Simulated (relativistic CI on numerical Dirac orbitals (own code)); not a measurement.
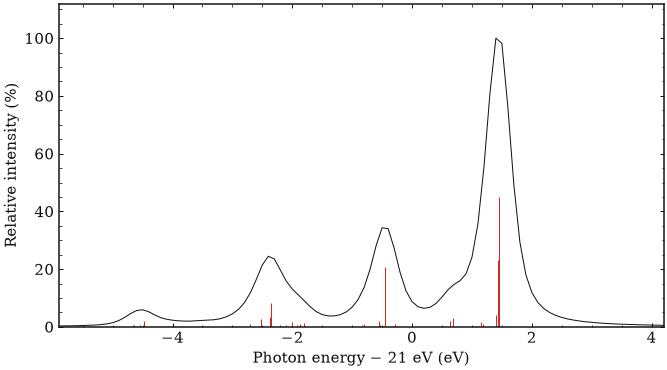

N₆,₇ X-ray absorption of Hf⁴⁺, [Xe] 4f¹⁴, in a field of D3d symmetry with 10Dq = 26,500, Dσ = 940, Dτ = −20 cm⁻¹. Sticks are the strongest transitions, on a scale of their own. Multiplet model: relativistic Dirac–Coulomb–Breit theory, one configuration a step, Slater integrals scaled by 1, 10 K, Voigt broadening (Lorentzian 0.3 eV, Gaussian 0.3 eV full widths), computed with a radial Dirac CI code.

Describe the spectrum.

Answer. The main maxima lie at 18.6 eV (24), 20.5 eV (34) and 22.4 eV (100), heights in % of the largest; the centroid is at 21.1 eV. The ground state has S = 0.00.

Limits of the model: free-ion energies, so absolute edge positions are off by a few eV from solids.
